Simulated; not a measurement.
# How the Y(0001) surface relaxes

A slab of four planes of Y, cut to show its Y(0001) face. The atoms were relaxed with PBE. Deeper planes are drawn paler.

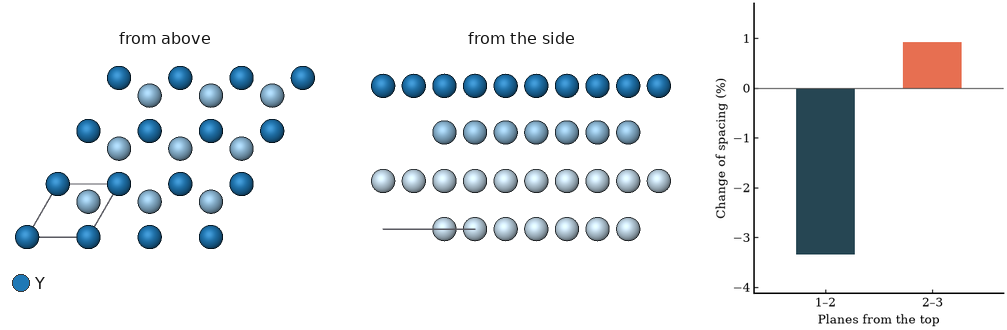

Before relaxing, all planes stood 2.867 Å apart, as in the crystal. The two lowest planes were held in place. The outermost spacing shrinks to 2.771 Å, by 3.4 %, and the one below it grows by 0.9 %. A surface atom has nine nearest neighbours, an atom inside the crystal twelve. On many metal surfaces this lack draws the outermost plane inward. The slab is thin and keeps the crystal's measured lattice constant in the plane, not the one that PBE would give, so the percentages describe this slab better than a thick crystal.

Cost of the run (relaxation of atoms, PBE, Y, 4 atoms, k-mesh 10×10×1, cutoff 420 eV): 16 s of wall time on 8 threads of Arm Neoverse N1, overloaded host.
